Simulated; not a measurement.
**C$_{10}$H$_{26}$GaN (charge +1): geometry relaxation (part 2 of 2)**

C$_{10}$H$_{26}$GaN (Ga(NH2tBu)Et3), charge +1, multiplicity 2; UKS PBE-D4/def2-SVP. The geometry: PBE-D4/def2-SVP start.

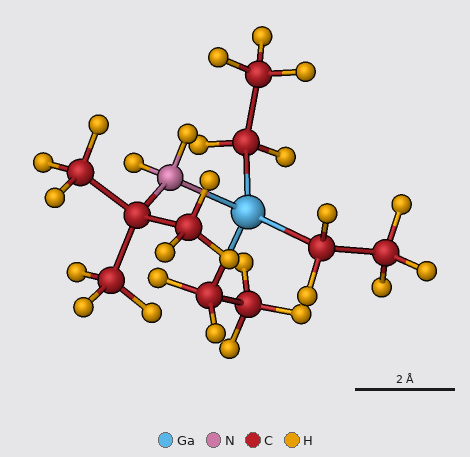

**Figure 1.** The geometry at step 11 of the log (ball-and-stick view, seen at a tilt).

**Output, continued**
```
Atom 19 at     1.958404    -1.045203    -1.046371 Å, force    -0.000012     0.003944    -0.003422 eV/Å
Atom 20 at     2.358493     0.684087    -0.928116 Å, force    -0.002548    -0.002556    -0.003762 eV/Å
Atom 21 at     2.790845    -0.118669    -3.289437 Å, force    -0.002708    -0.000291     0.000384 eV/Å
Atom 22 at     1.121458    -0.711579    -3.440573 Å, force     0.004751     0.005178     0.003984 eV/Å
Atom 23 at     1.442928     1.045631    -3.322697 Å, force     0.000805    -0.006550     0.003301 eV/Å
Atom 24 at    -1.282287     2.076820    -0.966564 Å, force    -0.002737     0.004891    -0.001057 eV/Å
Atom 25 at    -0.656577     3.295351    -0.280772 Å, force    -0.000010    -0.003279    -0.002471 eV/Å
Atom 26 at    -2.312452     1.876956    -0.605737 Å, force     0.001435     0.000635    -0.000740 eV/Å
Atom 27 at    -1.346827     2.217769    -2.065977 Å, force    -0.000106     0.000240     0.001347 eV/Å
Atom 28 at    -1.244489     4.213849    -0.500153 Å, force     0.001153    -0.001807     0.001561 eV/Å
Atom 29 at    -0.632194     3.207805     0.826738 Å, force     0.001567     0.000675    -0.001486 eV/Å
Atom 30 at     0.379785     3.496342    -0.623406 Å, force    -0.003785    -0.000650     0.001113 eV/Å
Atom 31 at    -1.539119    -1.119763    -1.511144 Å, force     0.003910     0.005768     0.002785 eV/Å
Atom 32 at    -2.074613    -0.735851    -2.846071 Å, force    -0.001935    -0.001965     0.001544 eV/Å
Atom 33 at    -2.252147    -1.117476    -0.663976 Å, force    -0.000358     0.000001    -0.000554 eV/Å
Atom 34 at    -0.802745    -1.944927    -1.477155 Å, force    -0.000067    -0.001134    -0.001128 eV/Å
Atom 35 at    -2.711488    -1.572552    -3.230022 Å, force     0.001216     0.000351    -0.001311 eV/Å
Atom 36 at    -2.726471     0.158744    -2.813154 Å, force     0.000763     0.000335     0.000158 eV/Å
Atom 37 at    -1.280819    -0.591685    -3.606576 Å, force     0.000475     0.001177    -0.000087 eV/Å
Dipole moment:    -0.365066    -0.152924     0.296205 e Å
Checks for a lower state left out: stability, starts, cluster_reference, orbital_swaps, neighbouring_geometries, increment
```

**Trajectory as extended XYZ (Å, eV, eV/Å), 3 of the 22 frames kept, from step=1 to step=22**
```
38
Properties=species:S:1:pos:R:3:forces:R:3 step=1 energy=-64616.02304
Ga   -0.2817    0.2147   -0.8792    0.9068   1.0902   1.2508
N    -0.2672    0.1766    1.3172   -0.0974   0.2259  -0.5399
C     0.3282   -0.8725    2.2062    0.2432  -0.3462   0.1900
C     0.1368   -0.4603    3.6765   -0.0776   0.1088  -0.0518
C    -0.3906   -2.1984    1.9268   -0.0664   0.0823  -0.0007
C     1.8216   -0.9882    1.8759   -0.0317   0.0709  -0.0119
H     0.1566    1.0900    1.5431    0.0083   0.0238   0.0960
H    -1.2664    0.2866    1.5488   -0.0497   0.0358   0.1090
H     0.6385    0.5064    3.8910    0.0067  -0.0145   0.0128
H     0.5673   -1.2197    4.3598   -0.0102   0.0149  -0.0561
H    -0.9394   -0.3547    3.9275    0.0076  -0.0102   0.0193
H    -1.4798   -2.1148    2.1231   -0.0112  -0.0239   0.0447
H    -0.2579   -2.5101    0.8737    0.0730  -0.0935   0.0176
H     0.0098   -2.9956    2.5831   -0.0230   0.0148  -0.0565
H     1.9748   -1.2983    0.8251    0.0386  -0.0785   0.0072
H     2.3430   -0.0199    2.0237    0.0212  -0.0076   0.0373
H     2.3020   -1.7354    2.5374   -0.0068   0.0278  -0.0449
C     1.6651    0.3496   -1.3971    0.9389  -0.6116  -0.7684
C     1.8268    0.9532   -2.8009   -0.7582   0.0168   0.1521
H     2.1463   -0.6529   -1.3619   -0.0500   0.0673   0.0222
H     2.2126    0.9731   -0.6549   -0.3940   0.0044   0.2853
H     2.8897    1.0498   -3.1168    0.0659  -0.0898   0.1391
H     1.3199    0.3383   -3.5755    0.1171  -0.0253  -0.0603
H     1.3797    1.9683   -2.8665    0.0825   0.0098  -0.0147
C    -1.2722    1.9791   -0.9804   -1.1536   0.7208  -0.1208
C    -0.5321    3.1776   -0.3721    0.6621  -0.7057   0.2825
H    -2.2870    1.8783   -0.5309    0.0926  -0.0695  -0.0219
H    -1.4616    2.1721   -2.0606    0.0902  -0.2389  -0.0675
H    -1.0697    4.1445   -0.4971   -0.1834  -0.1250  -0.1354
H    -0.3678    3.0670    0.7259   -0.0796   0.0878  -0.0820
H     0.4760    3.3103   -0.8219   -0.0668   0.0829  -0.0123
C    -1.3468   -1.4095   -1.4236   -1.4284  -1.6489  -1.6037
C    -1.9072   -1.2633   -2.8471    0.5619   0.8367   0.3430
H    -2.1825   -1.5693   -0.7053    0.1994   0.5996   0.2998
H    -0.7144   -2.3233   -1.3610    0.4760   0.4076   0.1259
H    -2.5060   -2.1425   -3.1743    0.0169  -0.1672   0.1961
H    -2.5665   -0.3737   -2.9395   -0.0974  -0.1182   0.0251
H    -1.0978   -1.1331   -3.5980   -0.0237  -0.1547  -0.0070
38
Properties=species:S:1:pos:R:3:forces:R:3 step=11 energy=-64616.60234
Ga   -0.1064    0.3947   -0.7317   -0.0027   0.0192  -0.0136
N    -0.1368    0.2886    1.3858   -0.0079   0.0045   0.0062
C     0.4282   -0.8350    2.2405    0.0201  -0.0320   0.0207
C     0.0876   -0.5242    3.7079   -0.0101   0.0177  -0.0258
C    -0.2298   -2.1470    1.7950   -0.0024   0.0254  -0.0156
C     1.9478   -0.8797    2.0351   -0.0215   0.0185  -0.0114
H     0.3124    1.1685    1.6930   -0.0043  -0.0016   0.0003
H    -1.1295    0.4157    1.6468    0.0018  -0.0032  -0.0039
H     0.5380    0.4371    4.0350   -0.0169  -0.0331  -0.0127
H     0.4831   -1.3173    4.3717   -0.0014  -0.0008  -0.0006
H    -1.0104   -0.4715    3.8705    0.0395  -0.0035  -0.0075
H    -1.3377   -2.0967    1.8634    0.0437  -0.0010  -0.0033
H     0.0541   -2.4143    0.7562   -0.0130   0.0161   0.0404
H     0.1018   -2.9760    2.4490    0.0012   0.0010  -0.0022
H     2.2173   -1.1279    0.9897   -0.0136   0.0136   0.0336
H     2.4260    0.0861    2.3045   -0.0202  -0.0303  -0.0106
H     2.3887   -1.6572    2.6880   -0.0010   0.0014   0.0001
C     1.7217    0.0693   -1.4435    0.0119  -0.0060  -0.0064
C     1.8700    0.5608   -2.8882    0.0024   0.0023   0.0036
H     1.9729   -1.0087   -1.3515   -0.0041   0.0204  -0.0011
H     2.4169    0.6088   -0.7616   -0.0048  -0.0103  -0.0101
H     2.9046    0.4030   -3.2610   -0.0120   0.0027   0.0099
H     1.1984    0.0236   -3.5903    0.0052   0.0047   0.0099
H     1.6551    1.6450   -2.9879   -0.0035  -0.0206  -0.0049
C    -1.3983    1.9231   -1.0049   -0.0029   0.0140  -0.0056
C    -0.8801    3.1902   -0.3180    0.0099  -0.0160   0.0166
H    -2.4112    1.6322   -0.6533    0.0491   0.0231  -0.0157
H    -1.4549    2.0463   -2.1087   -0.0035  -0.0018   0.0599
H    -1.5422    4.0552   -0.5476    0.0123  -0.0044  -0.0032
H    -0.8617    3.1110    0.7919    0.0007  -0.0010  -0.0702
H     0.1393    3.4774   -0.6558   -0.0503  -0.0172   0.0215
C    -1.4142   -1.2387   -1.5160   -0.0041  -0.0077  -0.0269
C    -1.9201   -0.9233   -2.8830    0.0007  -0.0146   0.0218
H    -2.1585   -1.2563   -0.6968    0.0058   0.0016   0.0001
H    -0.6484   -2.0352   -1.4422   -0.0097   0.0107   0.0035
H    -2.5017   -1.8025   -3.2595    0.0041   0.0126   0.0005
H    -2.6149   -0.0609   -2.9023    0.0076  -0.0078  -0.0020
H    -1.1070   -0.7645   -3.6203   -0.0063   0.0033   0.0043
38
Properties=species:S:1:pos:R:3:forces:R:3 step=22 energy=-64616.62376
Ga   -0.1310    0.4508   -0.7067   -0.0006  -0.0006   0.0029
N    -0.3055    0.2090    1.3907    0.0070  -0.0123   0.0063
C     0.4529   -0.8155    2.2209   -0.0077   0.0108  -0.0071
C    -0.1245   -0.7937    3.6440    0.0014  -0.0029   0.0027
C     0.2505   -2.1899    1.5739   -0.0004  -0.0039   0.0010
C     1.9311   -0.4115    2.2313    0.0064   0.0005   0.0026
H    -0.1211    1.1441    1.7927   -0.0004   0.0040  -0.0006
H    -1.3165    0.0682    1.5568   -0.0024  -0.0021  -0.0017
H    -0.0144    0.2057    4.1130   -0.0010   0.0013  -0.0001
H     0.4077   -1.5214    4.2870   -0.0014   0.0012  -0.0014
H    -1.1998   -1.0696    3.6516    0.0009   0.0006   0.0017
H    -0.8245   -2.4583    1.5107   -0.0003   0.0001   0.0010
H     0.6896   -2.2302    0.5571    0.0007  -0.0011  -0.0004
H     0.7482   -2.9705    2.1802   -0.0011   0.0006  -0.0022
H     2.3681   -0.4096    1.2146   -0.0018  -0.0015   0.0005
H     2.0734    0.5937    2.6796   -0.0002  -0.0002  -0.0018
H     2.5111   -1.1282    2.8437   -0.0015   0.0017  -0.0015
C     1.6633   -0.0402   -1.4119    0.0018  -0.0003  -0.0026
C     1.7514    0.0515   -2.9381   -0.0012  -0.0009   0.0004
H     1.9584   -1.0452   -1.0464    0.0000   0.0039  -0.0034
H     2.3585    0.6841   -0.9281   -0.0025  -0.0026  -0.0038
H     2.7908   -0.1187   -3.2894   -0.0027  -0.0003   0.0004
H     1.1215   -0.7116   -3.4406    0.0048   0.0052   0.0040
H     1.4429    1.0456   -3.3227    0.0008  -0.0066   0.0033
C    -1.2823    2.0768   -0.9666   -0.0027   0.0049  -0.0011
C    -0.6566    3.2954   -0.2808    0.0000  -0.0033  -0.0025
H    -2.3125    1.8770   -0.6057    0.0014   0.0006  -0.0007
H    -1.3468    2.2178   -2.0660   -0.0001   0.0002   0.0013
H    -1.2445    4.2138   -0.5002    0.0012  -0.0018   0.0016
H    -0.6322    3.2078    0.8267    0.0016   0.0007  -0.0015
H     0.3798    3.4963   -0.6234   -0.0038  -0.0006   0.0011
C    -1.5391   -1.1198   -1.5111    0.0039   0.0058   0.0028
C    -2.0746   -0.7359   -2.8461   -0.0019  -0.0020   0.0015
H    -2.2521   -1.1175   -0.6640   -0.0004   0.0000  -0.0006
H    -0.8027   -1.9449   -1.4772   -0.0001  -0.0011  -0.0011
H    -2.7115   -1.5726   -3.2300    0.0012   0.0004  -0.0013
H    -2.7265    0.1587   -2.8132    0.0008   0.0003   0.0002
H    -1.2808   -0.5917   -3.6066    0.0005   0.0012  -0.0001
```

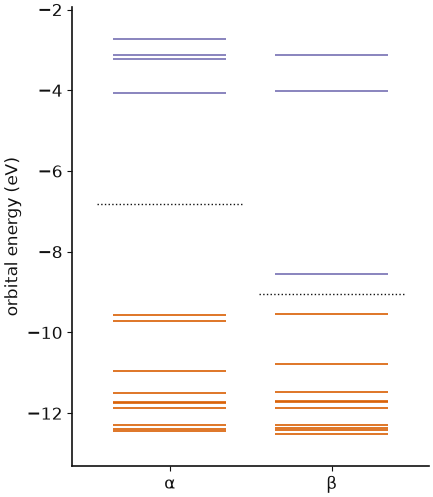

**Figure 2.** Orbital energies near the frontier for α and β spins; the dotted line parts filled from empty levels, and levels within 0.02 eV of each other stand side by side. α: highest filled −9.56 eV, lowest empty −4.07 eV, 5.49 eV apart; β: highest filled −9.55 eV, lowest empty −8.54 eV, 1.01 eV apart.

**Summary**

- outcome: converged
- total energy: −64616.6238 eV
- mean-field energy: −64615.6094 eV
- dispersion energy: −1.0144 eV
- ⟨S²⟩: 0.753
- HOMO (either spin): −9.55 eV
- LUMO (either spin): −8.54 eV
- largest force (length of the vector) at the end: 0.015 eV/Å
- hardware: 4 threads of Arm Neoverse V1, 23 GiB of memory available, shared host
- wall time: 4.6 min (CPU time 18 min)
- peak memory: 0.93 GiB
